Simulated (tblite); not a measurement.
## Geometry relaxation, with input and output: BSiH5O6

- system: BSiH5O6, SMILES OB(O)O[Si](O)(O)O
- method: GFN2-xTB geometry optimisation, gas phase (tblite 0.8.0)

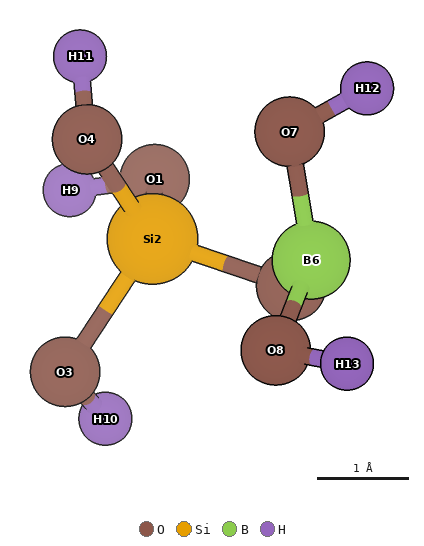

*The input geometry (ball-and-stick view, seen at a tilt; atoms are numbered from 1 in the order of the input).*

Bond lengths as drawn: B–O 1.45 to 1.49 Å, H–O 0.98 to 1.01 Å and O–Si 1.69 to 1.76 Å.

Input file
```
{"job": {"kind": "relax", "xc": "GFN2-xTB", "basis": "xTB"}, "charge": 0, "multiplicity": 1}
O     -2.327331     0.140265    -1.152577
Si    -0.940430    -0.229320    -0.149602
O     -1.333538    -1.811199     0.524655
O     -0.779460     0.937563     1.056089
O      0.476183    -0.459333    -1.054586
B      1.658630     0.090436    -0.368398
O      1.524210     1.515175     0.049296
O      2.398734    -0.762652     0.539218
H     -3.138774    -0.155758    -0.622648
H     -1.525558    -2.387308    -0.264408
H     -1.311369     1.757919     0.886211
H      1.989920     2.101134    -0.587490
H      3.341577    -0.711654     0.259926
```

The first line tells a small driver script what to run in tblite; the rest is the geometry in Å.

Launched with:
```bash
OMP_NUM_THREADS=1 python <driver script> task.json out
```

The program's output
```
step      E/eV     max force
  0    -819.93250    3.638
  1    -820.82520    2.305
  2    -821.42183    1.811
  3    -821.51449    1.004
  4    -821.58481    1.133
  5    -821.67617    1.652
  6    -821.79942    1.577
  7    -821.88603    1.002
  8    -822.03612    0.956
  9    -822.15103    1.234
 10    -822.28593    1.371
 11    -822.27663    2.932
 12    -822.38737    0.707
 13    -822.41089    0.571
 14    -822.46832    0.664
 15    -822.50927    0.678
 16    -822.54894    0.811
 17    -822.59202    0.703
 18    -822.64098    0.956
 19    -822.69462    0.750
 20    -822.69387    1.299
 21    -822.72012    0.289
 22    -822.72488    0.182
 23    -822.73197    0.172
 24    -822.73442    0.151
 25    -822.73907    0.228
 26    -822.74446    0.291
 27    -822.75360    0.330
 28    -822.76320    0.292
 29    -822.77164    0.173
 30    -822.77485    0.133
 31    -822.77803    0.135
 32    -822.78273    0.186
 33    -822.78800    0.199
 34    -822.79064    0.251
 35    -822.79551    0.170
 36    -822.79923    0.173
 37    -822.80642    0.208
 38    -822.80929    0.257
 39    -822.81364    0.308
 40    -822.81828    0.304
 41    -822.82240    0.186
 42    -822.82280    0.664
 43    -822.83088    0.187
 44    -822.83495    0.226
 45    -822.81762    1.433
 46    -822.84246    0.151
 47    -822.84628    0.114
 48    -822.82152    1.683
 49    -822.85137    0.120
 50    -822.85426    0.167
 51    -822.83438    1.591
 52    -822.85900    0.198
 53    -822.86189    0.253
 54    -822.84131    1.690
 55    -822.86861    0.260
 56    -822.87258    0.302
 57    -822.85725    1.649
 58    -822.88334    0.261
 59    -822.88854    0.293
 60    -822.88668    1.299
 61    -822.90277    0.255
 62    -822.90832    0.267
 63    -822.90766    1.300
 64    -822.92610    0.165
 65    -822.93292    0.165
 66    -822.92851    1.403
 67    -822.94775    0.181
 68    -822.95271    0.207
 69    -822.95924    0.848
 70    -822.96695    0.300
 71    -822.97316    0.153
 72    -822.98625    0.427
 73    -822.98801    0.371
 74    -822.99184    0.123
 75    -822.99334    0.107
 76    -822.99590    0.115
 77    -822.99699    0.091
 78    -822.99764    0.062
 79    -822.99809    0.077
 80    -822.99850    0.052
 81    -822.99886    0.085
 82    -822.99935    0.064
 83    -822.99997    0.070
 84    -823.00040    0.051
 85    -823.00057    0.043
 86    -823.00078    0.038
 87    -823.00105    0.047
 88    -823.00130    0.037
 89    -823.00145    0.038
 90    -823.00159    0.046
 91    -823.00181    0.074
 92    -823.00223    0.109
 93    -823.00290    0.131
 94    -823.00363    0.108
 95    -823.00422    0.059
 96    -823.00469    0.082
 97    -823.00522    0.104
 98    -823.00600    0.115
 99    -823.00698    0.107
100    -823.00804    0.080
101    -823.00899    0.104
102    -823.00964    0.089
103    -823.01027    0.129
104    -823.01082    0.154
105    -823.01168    0.108
106    -823.01251    0.098
107    -823.01326    0.078
108    -823.01411    0.089
109    -823.01519    0.081
110    -823.01611    0.220
111    -823.01754    0.083
112    -823.01869    0.079
113    -823.02004    0.142
114    -823.02048    0.075
115    -823.02096    0.079
116    -823.02125    0.096
117    -823.02165    0.045
118    -823.02194    0.045
119    -823.02245    0.041
120    -823.02266    0.043
121    -823.02311    0.043
122    -823.02358    0.047
123    -823.02404    0.066
124    -823.02449    0.094
125    -823.02516    0.082
126    -823.02566    0.226
127    -823.02149    0.501
128    -823.02703    0.086
129    -823.02759    0.107
130    -823.02844    0.122
131    -823.02994    0.216
132    -823.03109    0.126
133    -823.03358    0.137
134    -823.03525    0.204
135    -823.03684    0.116
136    -823.03819    0.176
137    -823.04070    0.144
138    -823.04175    0.414
139    -823.04434    0.181
140    -823.04638    0.117
141    -823.04967    0.448
142    -823.05201    0.075
143    -823.05344    0.093
144    -823.05402    0.292
145    -823.05502    0.089
146    -823.05575    0.048
147    -823.05709    0.055
148    -823.05767    0.061
149    -823.05794    0.067
150    -823.05815    0.073
151    -823.05837    0.055
152    -823.05867    0.044
153    -823.05915    0.054
154    -823.05940    0.069
155    -823.05966    0.063
156    -823.05988    0.042
157    -823.06007    0.038
158    -823.06022    0.036
159    -823.06034    0.027
160    -823.06045    0.022
161    -823.06054    0.020
162    -823.06061    0.019
163    -823.06066    0.014
164    -823.06069    0.013
165    -823.06072    0.012
166    -823.06074    0.014
167    -823.06076    0.013
168    -823.06077    0.010
169    -823.06078    0.009
170    -823.06079    0.010
171    -823.06080    0.008
172    -823.06082    0.011
173    -823.06083    0.013
174    -823.06085    0.014
175    -823.06087    0.014
176    -823.06088    0.013
177    -823.06089    0.010
178    -823.06091    0.014
179    -823.06092    0.015
180    -823.06094    0.011
181    -823.06095    0.010
182    -823.06097    0.013
183    -823.06099    0.016
184    -823.06101    0.021
185    -823.06104    0.013
186    -823.06106    0.009
187    -823.06108    0.008
```

Trajectory as extended XYZ (Å, eV, eV/Å), 17 of the 28 frames kept, from step=0 to step=187
```
13
Properties=species:S:1:pos:R:3:forces:R:3 step=0 energy=-819.93250
O    -2.3273    0.1403   -1.1526    0.3600  -1.0480   2.4720
Si   -0.9404   -0.2293   -0.1496   -0.8530  -0.9210   0.3500
O    -1.3335   -1.8112    0.5247    0.2450   1.7450  -2.3360
O    -0.7795    0.9376    1.0561   -1.3590  -0.4930  -1.7090
O     0.4762   -0.4593   -1.0546    0.9090   1.4750   2.1730
B     1.6586    0.0904   -0.3684   -2.5380   0.0800   2.6040
O     1.5242    1.5152    0.0493    1.7690  -1.8590  -2.3900
O     2.3987   -0.7627    0.5392    0.2600   1.4640  -3.1830
H    -3.1388   -0.1558   -0.6226    1.6150   0.6760  -1.3180
H    -1.5256   -2.3873   -0.2644    0.3390   0.6070   1.3880
H    -1.3114    1.7579    0.8862    0.8320  -1.1610   0.3270
H     1.9899    2.1011   -0.5875   -0.6580  -0.4290   0.7860
H     3.3416   -0.7117    0.2599   -0.9210  -0.1370   0.8380
13
Properties=species:S:1:pos:R:3:forces:R:3 step=14 energy=-822.46832
O    -2.1675    0.1455   -1.1802   -0.0070   0.1120  -0.2720
Si   -1.0598   -0.2733   -0.0636   -0.0430  -0.0950  -0.1010
O    -1.4261   -1.7256    0.5498    0.0620   0.1030   0.2380
O    -1.0962    0.7406    1.1940   -0.1610   0.1680   0.2930
O     0.3670   -0.1694   -0.8114    0.5000   0.1450  -0.0130
B     1.6040    0.1230   -0.3202    0.1150  -0.1190   0.1380
O     2.0445    1.4049   -0.0418    0.0270  -0.2540  -0.6130
O     2.4712   -0.8842   -0.0182   -0.3400   0.3060   0.2170
H    -3.0704   -0.0485   -0.9433   -0.0400   0.0190  -0.1140
H    -1.4194   -2.4793   -0.0277    0.0990  -0.1780  -0.0730
H    -1.2511    1.6573    0.9750    0.0390   0.0040   0.1760
H     1.8315    2.0739   -0.6944   -0.3060  -0.0540   0.3200
H     3.2050   -0.5396    0.4976    0.0530  -0.1580  -0.1960
13
Properties=species:S:1:pos:R:3:forces:R:3 step=21 energy=-822.72012
O    -2.1178    0.1642   -1.2526   -0.0040  -0.0480   0.0300
Si   -1.0743   -0.2479   -0.0661   -0.0930  -0.0300   0.0440
O    -1.3880   -1.7015    0.5739   -0.0490  -0.0190  -0.0060
O    -1.2296    0.7142    1.2373   -0.0160   0.0920  -0.0270
O     0.3686   -0.0849   -0.7707    0.0850   0.0250   0.2200
B     1.6310    0.1167   -0.3153    0.0310  -0.1200  -0.2610
O     2.1856    1.3616   -0.3014   -0.0380   0.0660   0.0910
O     2.4089   -0.9185    0.0844   -0.1430   0.1220   0.0800
H    -3.0410   -0.0081   -1.0729    0.1170   0.0430  -0.0980
H    -1.3429   -2.4920    0.0416    0.1030   0.0850   0.0190
H    -1.2228    1.6606    1.1044   -0.0080  -0.1170   0.0650
H     1.6094    2.0699   -0.5822   -0.0090   0.0050  -0.0700
H     3.2456   -0.6091    0.4354    0.0240  -0.1040  -0.0880
13
Properties=species:S:1:pos:R:3:forces:R:3 step=35 energy=-822.79551
O    -2.0083    0.1717   -1.3093   -0.0100   0.0870   0.0260
Si   -1.1629   -0.2288    0.0234   -0.0020  -0.0260  -0.0660
O    -1.4842   -1.7205    0.5615   -0.1340   0.0660   0.0810
O    -1.4749    0.7085    1.3174   -0.0120  -0.0830  -0.1250
O     0.3231   -0.0288   -0.5544    0.0450   0.1440   0.0520
B     1.6226    0.1490   -0.2823    0.0470  -0.1070   0.0570
O     2.2062    1.3782   -0.3997    0.0120  -0.0140  -0.0420
O     2.3595   -0.9173    0.1043   -0.0620  -0.1250  -0.0170
H    -2.9526    0.0607   -1.3303   -0.0720  -0.0370   0.0480
H    -1.0652   -2.4711    0.1534    0.0860  -0.0030  -0.0120
H    -1.2281    1.6293    1.2983   -0.0300  -0.0460   0.0030
H     1.6076    2.0551   -0.7133    0.0460   0.0010  -0.0060
H     3.2900   -0.7608    0.2468    0.0850   0.1420   0.0020
13
Properties=species:S:1:pos:R:3:forces:R:3 step=49 energy=-822.85137
O    -2.0049    0.2491   -1.3356    0.0000   0.0240   0.0340
Si   -1.2372   -0.2032    0.0250    0.0190  -0.0370  -0.0130
O    -1.5625   -1.7394    0.4167   -0.0170  -0.0770  -0.0910
O    -1.6974    0.6710    1.3162    0.0360   0.0130  -0.0190
O     0.3027    0.0854   -0.3328    0.0320   0.0320   0.0220
B     1.6305    0.1373   -0.2390    0.0030   0.0290  -0.0490
O     2.2947    1.2970   -0.5247    0.0460   0.0500  -0.0020
O     2.3718   -0.9411    0.1271   -0.0930  -0.0330  -0.0240
H    -2.9334    0.0525   -1.4251    0.0320  -0.0100   0.0140
H    -0.8612   -2.3793    0.3367    0.0100  -0.0240   0.0780
H    -1.3077    1.5309    1.4401   -0.0570   0.0460   0.0530
H     1.7269    2.0183   -0.7899    0.0010   0.0200  -0.0410
H     3.3105   -0.7534    0.1010   -0.0120  -0.0330   0.0390
13
Properties=species:S:1:pos:R:3:forces:R:3 step=56 energy=-822.87258
O    -1.9915    0.2662   -1.3378    0.0130   0.0720   0.0290
Si   -1.2459   -0.1958    0.0300    0.0210  -0.0030  -0.0160
O    -1.5653   -1.7559    0.3293    0.2580  -0.1510  -0.0450
O    -1.7501    0.6544    1.3231    0.0390  -0.0130  -0.0030
O     0.3035    0.1345   -0.2462   -0.0200   0.0750  -0.0170
B     1.6346    0.1448   -0.2420   -0.0300   0.0740  -0.0020
O     2.3197    1.2763   -0.5948   -0.0100  -0.0160   0.0470
O     2.3531   -0.9465    0.1337   -0.1070   0.0030  -0.0550
H    -2.9122    0.0447   -1.4465    0.0200  -0.0120  -0.0050
H    -0.8112   -2.3406    0.4140   -0.2050   0.0780   0.0890
H    -1.3587    1.5061    1.4972   -0.0610  -0.0200   0.0140
H     1.7635    2.0229   -0.8139    0.0120  -0.0410  -0.0630
H     3.2934   -0.7859    0.0696    0.0710  -0.0450   0.0270
13
Properties=species:S:1:pos:R:3:forces:R:3 step=70 energy=-822.96695
O    -1.9672    0.3736   -1.2902   -0.0090  -0.0120   0.0670
Si   -1.1893   -0.1551    0.0328    0.0030  -0.1320  -0.0050
O    -1.3761   -1.7595    0.0938    0.0960  -0.2160   0.1210
O    -1.7834    0.4819    1.4118    0.0790   0.0350  -0.0600
O     0.3121    0.3987   -0.1537   -0.0670   0.0030  -0.0370
B     1.6304    0.2127   -0.2725   -0.0130   0.0400   0.0390
O     2.3971    1.2524   -0.7121    0.1380  -0.0440   0.0140
O     2.2164   -0.9595    0.0869    0.1080   0.0540   0.0820
H    -2.8232   -0.0053   -1.4717    0.0220   0.0170  -0.0410
H    -0.8530   -2.3017    0.6866   -0.1240   0.2410  -0.1280
H    -1.5895    1.4010    1.5782   -0.0680  -0.0150   0.0820
H     1.8816    2.0236   -0.9436    0.0320   0.0100  -0.0270
H     3.1771   -0.9376    0.0693   -0.1980   0.0190  -0.1060
13
Properties=species:S:1:pos:R:3:forces:R:3 step=84 energy=-823.00040
O    -1.9651    0.4128   -1.2575   -0.0210  -0.0090   0.0130
Si   -1.1624   -0.1387    0.0383   -0.0050  -0.0030   0.0260
O    -1.2557   -1.7538    0.0463   -0.0260   0.0430  -0.0090
O    -1.7719    0.3809    1.4575   -0.0360  -0.0140  -0.0010
O     0.2979    0.5277   -0.1490   -0.0030   0.0120  -0.0150
B     1.6047    0.2596   -0.2663    0.0250  -0.0070   0.0120
O     2.4546    1.2053   -0.7582    0.0330   0.0180  -0.0050
O     2.1180   -0.9342    0.1309   -0.0020  -0.0190  -0.0050
H    -2.7654   -0.0318   -1.5214    0.0010  -0.0090  -0.0030
H    -0.8505   -2.2301    0.7652    0.0410  -0.0220  -0.0040
H    -1.7534    1.3103    1.6667    0.0120   0.0040  -0.0090
H     2.0187    2.0129   -1.0261    0.0060   0.0090  -0.0130
H     3.0634   -0.9956   -0.0107   -0.0240  -0.0040   0.0120
13
Properties=species:S:1:pos:R:3:forces:R:3 step=98 energy=-823.00600
O    -2.0001    0.4075   -1.2467   -0.0230  -0.0400   0.0350
Si   -1.1679   -0.1161    0.0442    0.0190   0.0410  -0.0340
O    -1.2436   -1.7318    0.0525    0.0120   0.0040  -0.0360
O    -1.7880    0.3952    1.4608    0.0300  -0.0010  -0.0020
O     0.2852    0.5739   -0.1623   -0.0200  -0.0060   0.0040
B     1.5907    0.2765   -0.2657   -0.0660   0.0180  -0.0070
O     2.4730    1.1911   -0.7612   -0.0220  -0.0150   0.0360
O     2.0520   -0.9330    0.1483   -0.1000  -0.0160   0.0110
H    -2.7539   -0.1054   -1.5265    0.0220   0.0320  -0.0020
H    -0.7367   -2.2185    0.6957    0.0380   0.0060   0.0170
H    -1.7430    1.3188    1.6903    0.0000   0.0140  -0.0110
H     2.0734    2.0161   -1.0357   -0.0010  -0.0560   0.0070
H     2.9914   -1.0491    0.0220    0.1120   0.0190  -0.0170
13
Properties=species:S:1:pos:R:3:forces:R:3 step=105 energy=-823.01168
O    -2.0472    0.4039   -1.2276    0.0030   0.0150   0.0290
Si   -1.1721   -0.1004    0.0409   -0.0220   0.0030   0.0080
O    -1.2168   -1.7178    0.0477    0.0940  -0.0330   0.0410
O    -1.7577    0.4080    1.4721   -0.0100  -0.0190   0.0070
O     0.2660    0.6149   -0.1955   -0.0100  -0.0410  -0.0110
B     1.5641    0.2819   -0.2566   -0.0190  -0.0330  -0.0230
O     2.4867    1.1661   -0.7273    0.0120   0.0020  -0.0080
O     1.9887   -0.9416    0.1620    0.0160  -0.0050   0.0050
H    -2.7558   -0.1579   -1.5269   -0.0210   0.0050  -0.0180
H    -0.6291   -2.1968    0.6289   -0.0340   0.0740  -0.0490
H    -1.7394    1.3357    1.6878    0.0010   0.0160  -0.0110
H     2.1130    1.9885   -1.0391   -0.0020   0.0290   0.0070
H     2.9325   -1.0594    0.0493   -0.0080  -0.0120   0.0220
13
Properties=species:S:1:pos:R:3:forces:R:3 step=119 energy=-823.02245
O    -2.2157    0.4049   -1.1202   -0.0310   0.0090  -0.0200
Si   -1.1886   -0.0758    0.0360   -0.0290   0.0220   0.0030
O    -1.0998   -1.6904    0.0512    0.0000  -0.0090   0.0090
O    -1.6711    0.4342    1.5015    0.0120   0.0200   0.0320
O     0.2209    0.6638   -0.3272    0.0070  -0.0390  -0.0100
B     1.5045    0.2732   -0.2752    0.0190   0.0080  -0.0020
O     2.5045    1.1049   -0.6769   -0.0020  -0.0180   0.0020
O     1.8316   -0.9669    0.1928    0.0140   0.0270  -0.0060
H    -2.7630   -0.2469   -1.5483    0.0320  -0.0030   0.0000
H    -0.3144   -2.0676    0.4439   -0.0120  -0.0030  -0.0100
H    -1.7514    1.3708    1.6618   -0.0180  -0.0170   0.0040
H     2.1997    1.9489   -1.0062    0.0020   0.0070  -0.0010
H     2.7755   -1.1277    0.1825    0.0040  -0.0040  -0.0010
13
Properties=species:S:1:pos:R:3:forces:R:3 step=133 energy=-823.03358
O    -2.3095    0.4196   -1.0127   -0.0240  -0.0290   0.0130
Si   -1.1928   -0.0712    0.0545   -0.0150   0.0220  -0.0170
O    -1.1540   -1.6894    0.0620    0.1170  -0.0310   0.0640
O    -1.5752    0.4680    1.5378    0.0580  -0.0690  -0.0350
O     0.2271    0.5956   -0.4082   -0.0150  -0.0300   0.0200
B     1.5229    0.2503   -0.3078   -0.0520   0.0540   0.0640
O     2.5077    1.1197   -0.6689   -0.0040  -0.0520  -0.0270
O     1.8777   -0.9739    0.1791    0.0560   0.0050  -0.0240
H    -2.6722   -0.2294   -1.6103    0.0550   0.0570  -0.0130
H    -0.3685   -2.0919    0.4315   -0.0710   0.0160  -0.0290
H    -1.8527    1.3711    1.6545   -0.0100   0.0530  -0.0150
H     2.1944    1.9574   -1.0061   -0.0210  -0.0090   0.0070
H     2.8279   -1.1006    0.2104   -0.0740   0.0150  -0.0080
13
Properties=species:S:1:pos:R:3:forces:R:3 step=140 energy=-823.04638
O    -2.3602    0.3982   -0.9386   -0.0560  -0.0260  -0.0570
Si   -1.1913   -0.0783    0.0744   -0.0150   0.0550  -0.0360
O    -1.1172   -1.6938    0.0667    0.0420  -0.0350   0.0780
O    -1.5294    0.4753    1.5606   -0.0140  -0.0090  -0.0040
O     0.2117    0.6021   -0.4258   -0.0330   0.0080   0.0230
B     1.5043    0.2534   -0.3108   -0.0200  -0.0120  -0.0620
O     2.4980    1.1010   -0.6930    0.0410  -0.0020   0.0220
O     1.8458   -0.9743    0.1760    0.0000  -0.0040   0.0220
H    -2.5872   -0.1616   -1.6781    0.0720   0.0770   0.0510
H    -0.3271   -2.0782    0.4420    0.0000  -0.0320  -0.0180
H    -1.9075    1.3455    1.6539    0.0050  -0.0120  -0.0020
H     2.2003    1.9485   -1.0193   -0.0330  -0.0130  -0.0090
H     2.7925   -1.1127    0.2077    0.0110   0.0060  -0.0050
13
Properties=species:S:1:pos:R:3:forces:R:3 step=154 energy=-823.05940
O    -2.3856    0.3661   -0.8865    0.0200   0.0200   0.0360
Si   -1.2024   -0.1027    0.1133   -0.0150  -0.0090  -0.0030
O    -1.0980   -1.7163    0.1451    0.0250  -0.0090   0.0110
O    -1.5500    0.4570    1.5919    0.0080  -0.0330  -0.0050
O     0.1880    0.5857   -0.4155   -0.0030   0.0030   0.0220
B     1.4839    0.2415   -0.3295   -0.0030   0.0020  -0.0330
O     2.4634    1.0926   -0.7432    0.0140  -0.0110   0.0130
O     1.8448   -0.9803    0.1590    0.0120   0.0200  -0.0070
H    -2.3972    0.0353   -1.7792   -0.0080  -0.0180  -0.0440
H    -0.2893   -2.0870    0.4950   -0.0080   0.0030  -0.0210
H    -1.9675    1.3087    1.6712   -0.0300   0.0570   0.0250
H     2.1492    1.9359   -1.0659   -0.0170  -0.0210  -0.0010
H     2.7933   -1.1112    0.1598    0.0030  -0.0040   0.0080
13
Properties=species:S:1:pos:R:3:forces:R:3 step=168 energy=-823.06077
O    -2.3745    0.3680   -0.8993    0.0040   0.0020   0.0050
Si   -1.2091   -0.0986    0.1224    0.0000   0.0010   0.0070
O    -1.0861   -1.7109    0.1506   -0.0040   0.0020  -0.0020
O    -1.5883    0.4503    1.5967   -0.0030   0.0040   0.0060
O     0.1878    0.6000   -0.3776    0.0010  -0.0030  -0.0010
B     1.4806    0.2404   -0.3218    0.0030   0.0020   0.0000
O     2.4597    1.0817   -0.7558    0.0000   0.0000  -0.0010
O     1.8415   -0.9838    0.1614   -0.0020   0.0030  -0.0020
H    -2.3798    0.0272   -1.7893   -0.0010  -0.0020  -0.0010
H    -0.2596   -2.0697    0.4695    0.0030  -0.0020  -0.0020
H    -1.9683    1.3197    1.6881   -0.0040  -0.0050  -0.0070
H     2.1398    1.9224   -1.0795    0.0010  -0.0030   0.0010
H     2.7890   -1.1214    0.1502   -0.0010   0.0000  -0.0010
13
Properties=species:S:1:pos:R:3:forces:R:3 step=175 energy=-823.06087
O    -2.3725    0.3704   -0.8967   -0.0020  -0.0040  -0.0090
Si   -1.2081   -0.0976    0.1254    0.0060   0.0010   0.0010
O    -1.0862   -1.7101    0.1515    0.0070  -0.0020  -0.0010
O    -1.5896    0.4514    1.5991   -0.0020   0.0140  -0.0040
O     0.1886    0.6016   -0.3746    0.0030  -0.0040   0.0000
B     1.4814    0.2413   -0.3219    0.0020  -0.0030   0.0050
O     2.4616    1.0798   -0.7583   -0.0010   0.0010   0.0000
O     1.8413   -0.9831    0.1615   -0.0020  -0.0070   0.0010
H    -2.3802    0.0250   -1.7851   -0.0020   0.0050   0.0070
H    -0.2573   -2.0700    0.4630   -0.0020   0.0010  -0.0010
H    -1.9788    1.3176    1.6828   -0.0030  -0.0060   0.0050
H     2.1443    1.9216   -1.0813   -0.0020   0.0010  -0.0020
H     2.7885   -1.1228    0.1501   -0.0020   0.0030  -0.0030
13
Properties=species:S:1:pos:R:3:forces:R:3 step=187 energy=-823.06108
O    -2.3722    0.3734   -0.8886    0.0000   0.0050   0.0060
Si   -1.2039   -0.0927    0.1306   -0.0050  -0.0010  -0.0010
O    -1.0785   -1.7054    0.1564   -0.0020   0.0040   0.0000
O    -1.5840    0.4623    1.6024    0.0010  -0.0030   0.0000
O     0.1928    0.6034   -0.3723    0.0030  -0.0030   0.0010
B     1.4844    0.2385   -0.3221    0.0020   0.0010   0.0010
O     2.4651    1.0734   -0.7639    0.0010   0.0000  -0.0020
O     1.8419   -0.9868    0.1613   -0.0030  -0.0040  -0.0020
H    -2.3779    0.0349   -1.7794    0.0000  -0.0040  -0.0060
H    -0.2432   -2.0624    0.4535    0.0040  -0.0010   0.0030
H    -2.0279    1.3021    1.6806   -0.0010   0.0010  -0.0010
H     2.1476    1.9145   -1.0886    0.0010   0.0010   0.0020
H     2.7885   -1.1298    0.1458   -0.0010   0.0040   0.0000
```

Key numbers

| quantity | value |
| --- | --- |
| outcome | converged |
| total energy | −823.0611 eV |
| hardware | 1 CPU thread, shared host |
| wall time | 2.9 s |
| peak memory | 0.18 GiB |

Hardware used: one thread of Arm Neoverse V2. The machine was shared with other jobs.
